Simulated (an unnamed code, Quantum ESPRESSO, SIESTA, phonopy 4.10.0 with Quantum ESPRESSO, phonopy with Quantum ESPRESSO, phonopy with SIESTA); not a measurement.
**LiBi3 (Pm-3m): zone-centre modes from displaced atoms**

Is this structure of LiBi3 (Pm-3m) stable at the zone centre?

Method: DFT PBE, scalar-relativistic, plane waves, SSSP efficiency pseudopotentials (first level), in Quantum ESPRESSO 7.5.

The structure was built from a prototype and need not be the compound's stable phase.

**1. Starting point**

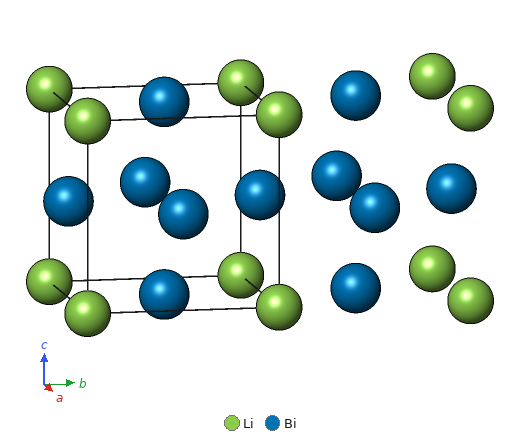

The cell as given, slightly off an axis (lithium green, bismuth blue). 1×2×1 cells are drawn. Some periodic images of atoms are drawn too.

Structure file:

```cif
data_structure
_symmetry_space_group_name_H-M 'Pm-3m'
_symmetry_Int_Tables_number 221
_cell_length_a 4.7833
_cell_length_b 4.7833
_cell_length_c 4.7833
_cell_angle_alpha 90.000
_cell_angle_beta 90.000
_cell_angle_gamma 90.000
_cell_volume 109.44
loop_
_atom_site_label
_atom_site_type_symbol
_atom_site_symmetry_multiplicity
_atom_site_Wyckoff_symbol
_atom_site_fract_x
_atom_site_fract_y
_atom_site_fract_z
_atom_site_occupancy
Li1 Li 1 a 0.00000 0.00000 0.00000 1
Bi1 Bi 3 c 0.00000 0.50000 0.50000 1
```

**2. A probe with smearing**

A cheap run with smearing and empty bands tells whether the crystal has a gap, which sets the smearing width and the k meshes later on.

This step: DFT PBE, scalar-relativistic, plane waves, PAW; PAW set soft_1 (unnamed code).

Contents of input.yaml:

```yaml
crystal:
  lattice:
    - [4.78327513, 0.0, 0.0]
    - [0.0, 4.78327513, 0.0]
    - [0.0, 0.0, 4.78327513]
  atoms:
    - { symbol: Li, position: [0.0, 0.0, 0.0] }
    - { symbol: Bi, position: [0.0, 0.5, 0.5] }
    - { symbol: Bi, position: [0.5, 0.0, 0.5] }
    - { symbol: Bi, position: [0.5, 0.5, 0.0] }
kpoints:
  mp_grid: { grid: [4, 4, 4] }
hamiltonian:
  xc: pbe
  pseudopotentials: { kind: paw, paw: { folder: soft_1 } }
scf:
  occupations: { method: gaussian, width: 0.1 }
output:
  forces: true
  stress: true
  eigenvalues: true
```

On the command line:

```sh
> dft run input.yaml --threads 4 --pin off --max-ram 9216MiB --backend cpu --events-out ev --progress --plain --runs-dir out
```

Numbers of over 12 decimals in the logs are rounded to 6 here.

Output:

```text
Engine: dft, aarch64-unknown-linux-gnu
Pseudopotentials: kind: paw
Pseudopotential: Li, paw, valence charge 3, recommended cutoff 420 eV (normal), soft_1/Li.paw
Pseudopotential: Bi, paw, valence charge 15, recommended cutoff 420 eV (normal), soft_1/Bi.paw
Functional definition: PBE
  parameter kappa = 0.804
  parameter beta = 0.066725
  exchange = pbe_x(kappa = kappa, mu = beta*pi^2/3)
  correlation = pbe_c(beta = beta)
Crystal: 4 atoms, lattice volume = 109.440 Å³
Basis set: ecut = 420 eV, 2103 PW (Γ), exchange–correlation on 64×64×64 points (8 copies of the dense FFT grid, shifted against one another)
Bands: 29, of which v1, the nominal top of the filled ones, is band 24 counted from 1 (23 counted from 0)
Symmetry: 48 space group operations
Space group: Pm-3m (ITA 221), of the structure as read, at distance tolerance 4.8e-5 Å
k-points: 10 of 64
Non-local potential: Li, projectors of the file, l = 0: 3, l = 1: 2, l = 2: 1
[...]
Σ components = -37402.608080   (vs F -37402.608080, Δ=0.00e0)
--- Forces (eV/Å), atoms counted from 1 ---
  atom   1  Li    -0.00000000    -0.00000000     0.00000000
  atom   2  Bi     0.00000000    -0.00000000    -0.00000000
  atom   3  Bi     0.00000000    -0.00000000    -0.00000000
  atom   4  Bi     0.00000000     0.00000000    -0.00000000
  max |Σ_I F_I| component: 1.03e-28 eV/Å
--- Stress (GPa, compression-positive) ---
        3.848209       0.000000       0.000000
        0.000000       3.848209       0.000000
        0.000000       0.000000       3.848209
  P = ⅓ Tr σ = 3.8482 GPa (38.482 kbar)
--- Band table (eV; the first three rows and the last of 10) ---
  k-point 0: bands = [... 20 lower, 6.4914, 6.4914, 11.4436, 11.5185, 11.5185, 11.5185, 13.1667, 13.1667, ... 1 higher]
  k-point 1: bands = [... 20 lower, 6.9244, 7.4625, 10.4663, 10.5631, 10.5631, 11.5414, 12.4076, 12.9476, ... 1 higher]
  k-point 2: bands = [... 20 lower, 7.7017, 8.7133, 9.2394, 9.2394, 9.7627, 9.9864, 13.2801, 13.2801, ... 1 higher]
  k-point 9: bands = [... 20 lower, 6.0193, 6.0193, 6.0193, 11.1164, 14.7041, 14.7041, 15.1649, 15.1649, ... 1 higher]
[key lines of the parts left out:]
SCF converged after 8 iterations
Free energy (F): -37402.608080 eV
Fermi energy:    10.483570 eV
```

It took 0.85 s on 4 threads of Arm Neoverse V1, shared host; peak memory 0.41 GiB; 2.5 s of CPU time.

Worked out from the results:

* pressure: 3.848 GPa
* volume per atom: 27.36 Å³
* gap on the k-mesh: 0 eV

No gap opens on this mesh, so smearing is kept; the start stands at 3.8 GPa.

**3. The level's own cell, Quantum ESPRESSO PBE**

A level has its own equilibrium cell, which is sought here. Plane waves with SSSP efficiency potentials: the basis doesn't move with the atoms and converges with the cutoff.

This step: DFT PBE, scalar-relativistic, plane waves, SSSP efficiency pseudopotentials (Quantum ESPRESSO 7.5).

Contents of relax.py:

```python
import os
import numpy as np
from ase.io import read, write
from ase.calculators.espresso import Espresso, EspressoProfile
from ase.constraints import FixSymmetry
from ase.optimize import BFGS
from ase.filters import FrechetCellFilter

def calculator(label):
    return Espresso(profile=EspressoProfile(command='mpirun -n 4 pw.x -nk 4', pseudo_dir=os.path.abspath('pseudo')), directory=label,
                    pseudopotentials={'Li': 'Li.upf', 'Bi': 'Bi.upf'}, kpts=(10, 10, 10),
                    input_data=dict(ecutwfc=81.0, ecutrho=648.0, occupations='smearing', smearing='fd', degauss=0.00735, conv_thr=1e-10,
                                    mixing_beta=0.7, electron_maxstep=200, tprnfor=True, tstress=True, disk_io='none'))

atoms = read('POSCAR')
atoms.set_constraint(FixSymmetry(atoms, symprec=1e-3))
atoms.calc = calculator('relax')
opt = BFGS(FrechetCellFilter(atoms), trajectory='relax.traj')
if not opt.run(fmax=0.002, steps=80):
    raise RuntimeError('relaxation not converged')
print('cell', atoms.cell.cellpar().round(4), 'volume per atom', round(atoms.get_volume() / len(atoms), 4))
```

Contents of POSCAR:

```
Li Bi
 1.0000000000000000
     4.7832751299999998    0.0000000000000000    0.0000000000000000
     0.0000000000000000    4.7832751299999998    0.0000000000000000
     0.0000000000000000    0.0000000000000000    4.7832751299999998
 Li  Bi 
   1   3
Direct
  0.0000000000000000  0.0000000000000000  0.0000000000000000
  0.0000000000000000  0.5000000000000000  0.5000000000000000
  0.5000000000000000  0.0000000000000000  0.5000000000000000
  0.5000000000000000  0.5000000000000000  0.0000000000000000
```

On the command line:

```sh
> python relax.py
```

Output:

```text
[clock times left out]
Step          Energy          fmax
BFGS:    0    -7759.655098        0.561123
BFGS:    1    -7759.668121        0.505142
BFGS:    2    -7759.727807        0.038341
BFGS:    3    -7759.728320        0.002600
BFGS:    4    -7759.728330        0.000241
cell [ 4.8881  4.8881  4.8881 90.     90.     90.    ] volume per atom 29.1987
```

Relaxation path:

| step | energy less that of the first step (eV) | volume (Å³) |
| --- | --- | --- |
| 1 | 0.0000 | 109.44 |
| 2 | -0.0130 | 110.10 |
| 3 | -0.0727 | 116.24 |
| 4 | -0.0732 | 116.76 |
| 5 | -0.0732 | 116.79 |

| conventional cell, symmetrised | before | after | change |
| --- | --- | --- | --- |
| a (Å) | 4.783 | 4.888 | +2.2 % |
| b (Å) | 4.783 | 4.888 | +2.2 % |
| c (Å) | 4.783 | 4.888 | +2.2 % |
| volume (Å³/atom) | 27.36 | 29.20 | +6.7 % |

The relaxed structure:

```xyz
4
Lattice="4.8881 0.0000 0.0000 0.0000 4.8881 0.0000 0.0000 0.0000 4.8881" Properties=species:S:1:pos:R:3 pbc="T T T"
Li    0.0000    0.0000    0.0000
Bi    0.0000    2.4441    2.4441
Bi    2.4441    0.0000    2.4441
Bi    2.4441    2.4441    0.0000
```

Worked out from the results:

| Property | Result |
| --- | --- |
| volume per atom | 29.20 Å³ |

The cutoff is raised for this step, since the stress converges more slowly than the forces and a low one would shrink the cell.

**4. Forces on displaced atoms, Quantum ESPRESSO PBE (own cell)**

At the zone centre all cells move alike, so single atoms of the unit cell are moved, by 0.01 Å along the few directions that symmetry leaves unlike.

Contents of forces.py:

```python
import os
import numpy as np
from ase.io import read, write
from ase.calculators.espresso import Espresso, EspressoProfile
from glob import glob

def calculator(label):
    return Espresso(profile=EspressoProfile(command='mpirun -n 4 pw.x -nk 4', pseudo_dir=os.path.abspath('pseudo')), directory=label,
                    pseudopotentials={'Li': 'Li.upf', 'Bi': 'Bi.upf'}, kpts=(10, 10, 10),
                    input_data=dict(ecutwfc=60.0, ecutrho=480.0, occupations='smearing', smearing='fd', degauss=0.00735, conv_thr=1e-10,
                                    mixing_beta=0.7, electron_maxstep=200, tprnfor=True, tstress=False, disk_io='none'))

forces = []
for name in sorted(glob('POSCAR-*')):
    atoms = read(name, format='vasp')
    atoms.calc = calculator(name.replace('POSCAR', 'disp'))
    forces.append(atoms.get_forces())
    print(name, 'energy', round(atoms.get_potential_energy(), 6), 'eV  largest force', round(float(abs(forces[-1]).max()), 5), 'eV/A', flush=True)
np.save('forces.npy', np.array(forces))
```

Contents of POSCAR:

```
Li Bi
 1.0000000000000000
     4.8881109999999994    0.0000000000000000    0.0000000000000000
     0.0000000000000000    4.8881109999999994    0.0000000000000000
     0.0000000000000000    0.0000000000000000    4.8881109999999994
 Li  Bi 
   1   3
Direct
  0.0000000000000000  0.0000000000000000  0.0000000000000000
  0.0000000000000000  0.5000000000000000  0.5000000000000000
  0.5000000000000000  0.0000000000000000  0.5000000000000000
  0.5000000000000000  0.5000000000000000  0.0000000000000000
```

Contents of displace.py:

```python
import phonopy
from phonopy.interface.calculator import read_crystal_structure, write_supercells_with_displacements

cell, info = read_crystal_structure('POSCAR', interface_mode='vasp')
ph = phonopy.Phonopy(cell, supercell_matrix=[1, 1, 1], primitive_matrix='P')
ph.generate_displacements(distance=0.01)
write_supercells_with_displacements('vasp', ph.supercell, ph.supercells_with_displacements)
ph.save('phonopy_disp.yaml')
print(len(ph.supercells_with_displacements), 'displaced supercells of', len(ph.supercell), 'atoms')
```

On the command line:

```sh
> python displace.py
> python forces.py
```

Output:

```text
POSCAR-001 energy -7759.712942 eV  largest force 0.00262 eV/A
POSCAR-002 energy -7759.712869 eV  largest force 0.01664 eV/A
```

The largest force components lie between 0.0026 and 0.017 eV/Å; forces this small want a tight SCF. The forces are taken at 60 Ry, well under the cutoff of the relaxation, so they carry a larger basis error.

**5. Force constants by phonopy, Quantum ESPRESSO PBE (own cell)**

Forces over shifts give the constants, symmetry fills in the rest, and the drift of the forces is removed so that the acoustic modes vanish at Γ.

Contents of phonons.py:

```python
import numpy as np
import phonopy

ph = phonopy.load('phonopy_disp.yaml', produce_fc=False, is_nac=False)
f = np.load('forces.npy')
ph.forces = f - f.mean(axis=1, keepdims=True)
ph.produce_force_constants()
ph.symmetrize_force_constants()
ph.run_qpoints([[0, 0, 0]])
print('THz', np.round(ph.qpoints.frequencies[0], 3))
ph.set_irreps([0, 0, 0], degeneracy_tolerance=0.05)
ph.show_irreps()
```

On the command line:

```sh
> python phonons.py
```

Output:

```text
THz [-0.     0.     0.     0.815  0.815  0.815  1.778  1.778  1.778  3.173
  3.173  3.173]

-------------------------------
  Irreducible representations
-------------------------------
q-point: [0. 0. 0.]
Point group: m-3m
Point group at q-point: m-3m

Original rotation matrices:

     1         2         3         4         5         6
 --------  --------  --------  --------  --------  --------
  1  0  0  -1  0  0   0 -1  0   0  1  0  -1  0  0   1  0  0
  0  1  0   0 -1  0   1  0  0  -1  0  0   0 -1  0   0  1  0
  0  0  1   0  0 -1   0  0  1   0  0 -1   0  0  1   0  0 -1

     7         8         9        10        11        12
 --------  --------  --------  --------  --------  --------
  0  1  0   0 -1  0   1  0  0  -1  0  0   0 -1  0   0  1  0
 -1  0  0   1  0  0   0 -1  0   0  1  0  -1  0  0   1  0  0
  0  0  1   0  0 -1   0  0 -1   0  0  1   0  0 -1   0  0  1

    13        14        15        16        17        18
 --------  --------  --------  --------  --------  --------
 -1  0  0   1  0  0   0  1  0   0 -1  0   0  0  1   0  0 -1
  0  1  0   0 -1  0   1  0  0  -1  0  0   1  0  0  -1  0  0
  0  0 -1   0  0  1   0  0 -1   0  0  1   0  1  0   0 -1  0

    19        20        21        22        23        24
 --------  --------  --------  --------  --------  --------
  0  0  1   0  0 -1   0  0  1   0  0 -1   0  0  1   0  0 -1
  0 -1  0   0  1  0  -1  0  0   1  0  0   0  1  0   0 -1  0
  1  0  0  -1  0  0   0 -1  0   0  1  0  -1  0  0   1  0  0

    25        26        27        28        29        30
 --------  --------  --------  --------  --------  --------
  0  0 -1   0  0  1   0  0 -1   0  0  1   0  0 -1   0  0  1
  1  0  0  -1  0  0   0 -1  0   0  1  0  -1  0  0   1  0  0
  0 -1  0   0  1  0  -1  0  0   1  0  0   0  1  0   0 -1  0

    31        32        33        34        35        36
 --------  --------  --------  --------  --------  --------
  0  0 -1   0  0  1   0  1  0   0 -1  0   1  0  0  -1  0  0
[...]
37        38        39        40        41        42
 --------  --------  --------  --------  --------  --------
[...]
43        44        45        46        47        48
 --------  --------  --------  --------  --------  --------
[...]
Transformation matrix:

 1.000  0.000  0.000
 0.000  1.000  0.000
 0.000  0.000  1.000

Rotation matrices after transformation matrix:

     E         i        C4        S4       C4^2       sgh
 --------  --------  --------  --------  --------  --------
[...]
C4        S4       C4^2       sgh       C2        sgd
 --------  --------  --------  --------  --------  --------
[...]
C4^2       sgh       C2        sgd       C3        S6
 --------  --------  --------  --------  --------  --------
[...]
C2        sgd       C3        S6        C4        S4
 --------  --------  --------  --------  --------  --------
[...]
C3        S6        C2        sgd       C3        S6
 --------  --------  --------  --------  --------  --------
[...]
C4        S4        C3        S6        C4        S4
 --------  --------  --------  --------  --------  --------
[...]
0  1  0   0 -1  0   0  0  1   0  0 -1   0  0  1   0  0 -1
  1  0  0  -1  0  0   1  0  0  -1  0  0   0 -1  0   0  1  0

    C3        S6        C2        sgd       C3        S6
 --------  --------  --------  --------  --------  --------
  0 -1  0   0  1  0  -1  0  0   1  0  0   0 -1  0   0  1  0
  0  0  1   0  0 -1   0  0  1   0  0 -1   0  0 -1   0  0  1
 -1  0  0   1  0  0   0  1  0   0 -1  0   1  0  0  -1  0  0

    C2        sgd       C3        S6        C4        S4
 --------  --------  --------  --------  --------  --------
 -1  0  0   1  0  0   0  1  0   0 -1  0   1  0  0  -1  0  0
  0  0 -1   0  0  1   0  0 -1   0  0  1   0  0 -1   0  0  1
  0 -1  0   0  1  0  -1  0  0   1  0  0   0  1  0   0 -1  0

Character table:

  1 (  -0.000): T1u
    ( 3,   0.0) ( 3, 180.0) ( 1,   0.0) ( 1, 180.0) ( 1, 180.0) ( 1,   0.0)
    ( 1,   0.0) ( 1, 180.0) ( 1, 180.0) ( 1,   0.0) ( 1, 180.0) ( 1,   0.0)
    ( 1, 180.0) ( 1,   0.0) ( 1, 180.0) ( 1,   0.0) ( 0,   0.0) ( 0,   0.0)
    ( 1, 180.0) ( 1,   0.0) ( 0,   0.0) ( 0,   0.0) ( 1,   0.0) ( 1, 180.0)
    ( 0,   0.0) ( 0,   0.0) ( 1, 180.0) ( 1,   0.0) ( 0,   0.0) ( 0,   0.0)
    ( 1,   0.0) ( 1, 180.0) ( 0,   0.0) ( 0,   0.0) ( 1,   0.0) ( 1, 180.0)
    ( 0,   0.0) ( 0,   0.0) ( 1, 180.0) ( 1,   0.0) ( 0,   0.0) ( 0,   0.0)
    ( 1, 180.0) ( 1,   0.0) ( 0,   0.0) ( 0,   0.0) ( 1,   0.0) ( 1, 180.0)

  4 (   0.815): T2u
    ( 3,   0.0) ( 3, 180.0) ( 1, 180.0) ( 1,   0.0) ( 1, 180.0) ( 1,   0.0)
    ( 1, 180.0) ( 1,   0.0) ( 1, 180.0) ( 1,   0.0) ( 1,   0.0) ( 1, 180.0)
    ( 1, 180.0) ( 1,   0.0) ( 1,   0.0) ( 1, 180.0) ( 0,   0.0) ( 0,   0.0)
    ( 1,   0.0) ( 1, 180.0) ( 0,   0.0) ( 0,   0.0) ( 1, 180.0) ( 1,   0.0)
    ( 0,   0.0) ( 0,   0.0) ( 1,   0.0) ( 1, 180.0) ( 0,   0.0) ( 0,   0.0)
    ( 1, 180.0) ( 1,   0.0) ( 0,   0.0) ( 0,   0.0) ( 1, 180.0) ( 1,   0.0)
    ( 0,   0.0) ( 0,   0.0) ( 1,   0.0) ( 1, 180.0) ( 0,   0.0) ( 0,   0.0)
    ( 1,   0.0) ( 1, 180.0) ( 0,   0.0) ( 0,   0.0) ( 1, 180.0) ( 1,   0.0)

  7 (   1.778): T1u
[...]
10 (   3.173): T1u
    ( 3,   0.0) ( 3, 180.0) ( 1,   0.0) ( 1, 180.0) ( 1, 180.0) ( 1,   0.0)
    ( 1,   0.0) ( 1, 180.0) ( 1, 180.0) ( 1,   0.0) ( 1, 180.0) ( 1,   0.0)
    ( 1, 180.0) ( 1,   0.0) ( 1, 180.0) ( 1,   0.0) ( 0,   0.0) ( 0,   0.0)
    ( 1, 180.0) ( 1,   0.0) ( 0,   0.0) ( 0,   0.0) ( 1,   0.0) ( 1, 180.0)
    ( 0,   0.0) ( 0,   0.0) ( 1, 180.0) ( 1,   0.0) ( 0,   0.0) ( 0,   0.0)
    ( 1,   0.0) ( 1, 180.0) ( 0,   0.0) ( 0,   0.0) ( 1,   0.0) ( 1, 180.0)
    ( 0,   0.0) ( 0,   0.0) ( 1, 180.0) ( 1,   0.0) ( 0,   0.0) ( 0,   0.0)
    ( 1, 180.0) ( 1,   0.0) ( 0,   0.0) ( 0,   0.0) ( 1,   0.0) ( 1, 180.0)
```

Worked out from the results:

| Item | Value |
| --- | --- |
| highest optical zone-centre mode (no LO-TO term) | 105.8 cm⁻¹ |
| lowest optical zone-centre mode | 27.2 cm⁻¹ |

No LO-TO term; unit eigenvectors of the mass-weighted matrix. The modes at Γ (shares of kinetic energy by element, %):

| mode | frequency (cm⁻¹) | symmetry | Li % | Bi % |
| --- | --- | --- | --- | --- |
| 1 | 0.0 | T1u | 1 | 99 |
| 2 | 0.0 | T1u | 1 | 99 |
| 3 | 0.0 | T1u | 1 | 99 |
| 4 | 27.2 | T2u | 0 | 100 |
| 5 | 27.2 | T2u | 0 | 100 |
| 6 | 27.2 | T2u | 0 | 100 |
| 7 | 59.3 | T1u | 19 | 81 |
| 8 | 59.3 | T1u | 19 | 81 |
| 9 | 59.3 | T1u | 19 | 81 |
| 10 | 105.8 | T1u | 80 | 20 |
| 11 | 105.8 | T1u | 80 | 20 |
| 12 | 105.8 | T1u | 80 | 20 |

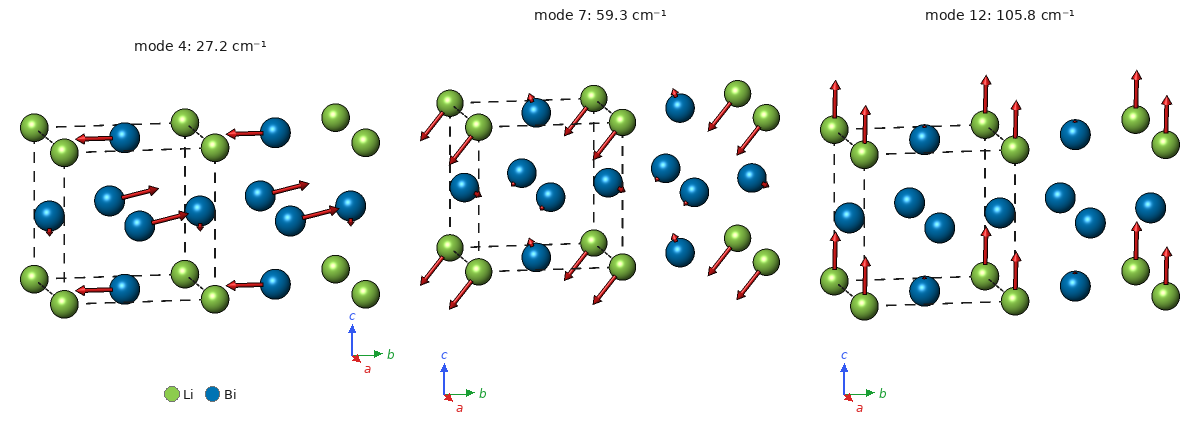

Displacement patterns of modes 4, 7 and 12 at Γ; arrows are exaggerated. 1×2×1 cells are drawn. Some periodic images of atoms are drawn too.

The lowest optical mode at Γ lies at 27 cm⁻¹.

**6. What came out**

| Property | Result |
| --- | --- |
| space group after relaxation | Pm-3m |
| highest optical zone-centre mode (no LO-TO term) (first level) | 105.8 cm⁻¹ |

**Reading.** With Quantum ESPRESSO PBE the optical modes of LiBi3 at the zone centre run from 27 to 106 cm⁻¹, so it is stable at Γ. Run on this crystal but set aside and not shown: SIESTA PBE TZP (a faulty published potential; it missed the first level by 64 % in the root mean square). Left out of this account: PBE with numerical atomic orbitals (TZP), PseudoDojo NC converted to PSML, since a potential file or the pair correction is known to be faulty here. What is said of the levels holds for those shown. These are harmonic frequencies at zero temperature: anharmonic shifts and linewidths and thermal expansion are left out. Spin-orbit coupling is left out, which can matter for the heavy elements here. In a metal the frequencies hang on the k mesh and the smearing, most of all near Kohn anomalies. The structure is a hypothetical one, built on a prototype.

[Host names and launcher messages were left out of these logs when they were recorded.]

[Logs are printed without paths, hosts, clocks, repeated set-up lines and the standing remarks that a program may print on its own settings, such as how far it seeks lower states.]

[Hosts, paths, dates, database ids (printed as entryN), source tags and the programs' standing remarks are cut or masked in the printed files.]
